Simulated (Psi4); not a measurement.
**C3H2O (propiolaldehyde): M06-L/6-31G(d) (spherical functions, sweep point 4)**

Aim: the vertical singlet–triplet gap of C3H2O (propiolaldehyde) at M06-L/6-31G* (spherical functions, sweep point 4), from 2 runs. The job is set up through a Python script.

The calculation is run with Psi4 1.11.

### Step 1. The system as given

The species is C3H2O (6 atoms), meant as a singlet with charge 0. SMILES: `C#CC=O`. The coordinates come from a PBE0-D4/def2-TZVP relaxation.

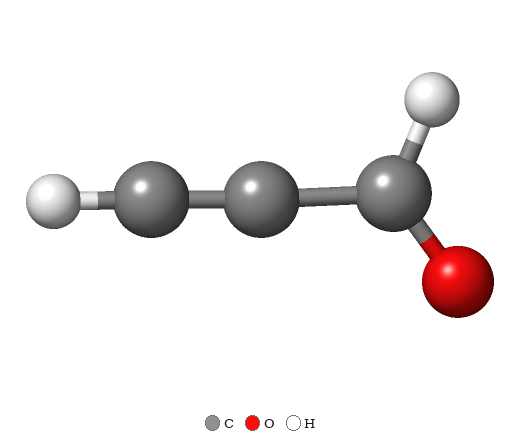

Viewed from a chosen angle; carbon grey, oxygen red, hydrogen white.

### Step 2. The energy at M06-L/6-31G(d) (spherical functions, sweep point 4)

File job.py:

```python
import psi4

psi4.set_memory('1600 MB')
psi4.set_num_threads(1)
psi4.set_output_file('output.dat', False)

molecule = psi4.geometry("""
0 1
C     -0.362100     1.068300    -1.031800
C     -0.096200     0.205600    -0.238600
C      0.272800    -0.794900     0.734400
O     -0.319100    -1.829900     0.889400
H     -0.613300     1.822400    -1.741500
H      1.160000    -0.535700     1.342000
symmetry c1
""")

psi4.set_options({
    'puream': True,
    'scf_type': 'pk',
    'dft_radial_points': 99,
    'dft_spherical_points': 590,
})

e, wfn = psi4.energy("m06-l/6-31G*", return_wfn=True)
print(f'm06-l/6-31G* energy: {e:.10f} Eh')
for k, v in sorted(psi4.core.scalar_variables().items()):
    print(f'{k:45s} {v:18.10f}')
```

On the command line:

```console
python job.py
```

output.dat, shortened:

```text
[...]
  Running in c1 symmetry.
[...]
  Nuclear repulsion =   89.271270824397206
[...]
  Multiplicity = 1
[...]
  Nalpha       = 14
  Nbeta        = 14
[...]
    Number of basis functions: 60
[...]
   @RKS iter   1:  -190.42859945552809   -3.62321e-01   1.01307e-02 ADIIS/DIIS
[...]
   @RKS iter  10:  -190.61957382480995   -3.92509e-09   8.27444e-08 DIIS
[...]
    Orbital Energies [Eh]
    ---------------------
    Doubly Occupied:
       1A    -19.001190     2A    -10.171813     3A    -10.091549
       4A    -10.083351     5A     -1.035761     6A     -0.748213
       7A     -0.640948     8A     -0.517519     9A     -0.475289
      10A     -0.418278    11A     -0.387673    12A     -0.284248
      13A     -0.279520    14A     -0.241296
[...]
  @RKS Final Energy:  -190.61957382480995
   => Energetics <=
    Nuclear Repulsion Energy =             89.2712708243972060
    One-Electron Energy =                -434.3942474328799790
    Two-Electron Energy =                 180.0221567712544015
    DFT Exchange-Correlation Energy =     -25.5187539875816007
    Empirical Dispersion Energy =           0.0000000000000000
    VV10 Nonlocal Energy =                  0.0000000000000000
    Total Energy =                       -190.6195738248099474
[...]
 Multipole Moments:
 ------------------------------------------------------------------------------------
     Multipole            Electronic (a.u.)      Nuclear  (a.u.)        Total (a.u.)
 ------------------------------------------------------------------------------------
 L = 1.  Multiply by 2.5417464519 to convert [e a0] to [Debye]
 Dipole X            :         -0.4174868            0.7469126            0.3294258
 Dipole Y            :         -0.9846491            1.9709284            0.9862794
 Dipole Z            :          0.2746456           -0.6274852           -0.3528396
 Magnitude           :                                                    1.0980729
[...]
```

On the terminal:

```text
m06-l/6-31G* energy: -190.6195738248 Eh
CURRENT ENERGY                                   -190.6195738248
CURRENT REFERENCE ENERGY                         -190.6195738248
DD SOLVATION ENERGY                                 0.0000000000
DFT FUNCTIONAL TOTAL ENERGY                      -190.6195738248
DFT TOTAL ENERGY                                 -190.6195738248
DFT VV10 ENERGY                                     0.0000000000
DFT XC ENERGY                                     -25.5187539876
GRID ELECTRONS ALPHA                               13.9999999845
GRID ELECTRONS BETA                                13.9999999845
GRID ELECTRONS TOTAL                               27.9999999689
NUCLEAR REPULSION ENERGY                           89.2712708244
ONE-ELECTRON ENERGY                              -434.3942474329
PCM POLARIZATION ENERGY                             0.0000000000
PE ENERGY                                           0.0000000000
SCF ITERATION ENERGY                             -190.6195738248
SCF ITERATIONS                                     10.0000000000
SCF TOTAL ENERGY                                 -190.6195738248
TWO-ELECTRON ENERGY                               180.0221567713
XC GRID RADIAL POINTS                              99.0000000000
XC GRID SPHERICAL POINTS                          590.0000000000
XC GRID TOTAL POINTS                           330222.0000000000
```

Run time: 23 s. Hardware: 1 thread of Intel Xeon Platinum 8375C at 2.90GHz (Ice Lake), shared host; peak memory 0.87 GiB.

### Step 3. The triplet

File run.py:

```python
import psi4

psi4.set_memory(1600000000)
psi4.set_num_threads(1)
psi4.core.set_output_file('psi4.out', False)

geom = psi4.geometry("""
0 3
C     -0.362100     1.068300    -1.031800
C     -0.096200     0.205600    -0.238600
C      0.272800    -0.794900     0.734400
O     -0.319100    -1.829900     0.889400
H     -0.613300     1.822400    -1.741500
H      1.160000    -0.535700     1.342000
units angstrom
symmetry c1
""")

options = {'basis': '6-31G*', 'reference': 'uks', 'puream': True, 'scf_type': 'pk', 'dft_radial_points': 99, 'dft_spherical_points': 590, 'maxiter': 150}
psi4.set_options(options)

e_tot = psi4.energy('m06-l')
print(f'm06-l energy: {e_tot:.10f} Eh')
```

On the command line:

```console
python run.py
```

psi4.out, shortened:

```text
[...]
  Running in c1 symmetry.
[...]
  Nuclear repulsion =   89.271270824397206
[...]
  Multiplicity = 3
[...]
  Nalpha       = 15
  Nbeta        = 13
[...]
    Number of basis functions: 60
[...]
   @UKS iter   1:  -190.28692095783254   -2.20642e-01   9.73807e-03 DIIS/ADIIS
[...]
   @UKS iter  12:  -190.49712162469524   -4.60949e-08   8.41051e-07 DIIS
[...]
   @S^2 Observed:                2.010630115E+00
[...]
    Orbital Energies [Eh]
    ---------------------
    Alpha Occupied:
       1A    -19.094297     2A    -10.138768     3A    -10.076183
       4A    -10.059065     5A     -1.125295     6A     -0.736201
       7A     -0.646623     8A     -0.539542     9A     -0.493084
      10A     -0.469062    11A     -0.441082    12A     -0.343357
      13A     -0.281830    14A     -0.263677    15A     -0.132073
    Alpha Virtual:
      16A      0.011972    17A      0.077424    18A      0.105398
      19A      0.130513    20A      0.261897    21A      0.270730
      22A      0.435207    23A      0.475885    24A      0.499743
      25A      0.536581    26A      0.580073    27A      0.634138
[...]
  @UKS Final Energy:  -190.49712162469524
   => Energetics <=
    Nuclear Repulsion Energy =             89.2712708243972060
    One-Electron Energy =                -434.0636391293202792
    Two-Electron Energy =                 179.8120199446410936
    DFT Exchange-Correlation Energy =     -25.5167732644132776
    Empirical Dispersion Energy =           0.0000000000000000
    VV10 Nonlocal Energy =                  0.0000000000000000
    Total Energy =                       -190.4971216246952395
[...]
 Multipole Moments:
 ------------------------------------------------------------------------------------
     Multipole            Electronic (a.u.)      Nuclear  (a.u.)        Total (a.u.)
 ------------------------------------------------------------------------------------
 L = 1.  Multiply by 2.5417464519 to convert [e a0] to [Debye]
 Dipole X            :         -0.3976624            0.7469126            0.3492502
 Dipole Y            :         -1.7185035            1.9709284            0.2524249
 Dipole Z            :          0.7689783           -0.6274852            0.1414932
 Magnitude           :                                                    0.4535574
[...]
```

The script printed:

```text
m06-l energy: -190.4971216247 Eh
```

It took 41 s on 1 thread of Intel Xeon Platinum 8375C at 2.90GHz (Ice Lake), shared host; peak memory 0.87 GiB.

### Step 4. What came out

At M06-L/6-31G* (spherical functions, sweep point 4):

```
                                        quantity          value
                           singlet: total energy  -190.61957 Eh
                          singlet: dipole moment         2.79 D
                            singlet: HOMO energy       -6.57 eV
                            singlet: LUMO energy       -2.66 eV
                          singlet: HOMO–LUMO gap        3.90 eV
                           triplet: total energy  -190.49712 Eh
                          triplet: dipole moment         1.15 D
     triplet: HOMO energy (highest over α and β)       -3.59 eV
                                   triplet: ⟨S²⟩          2.011
vertical energy of the triplet above the singlet       3.332 eV
```

What this shows: At this shape the triplet lies 3.33 eV (77 kcal/mol) above the singlet.
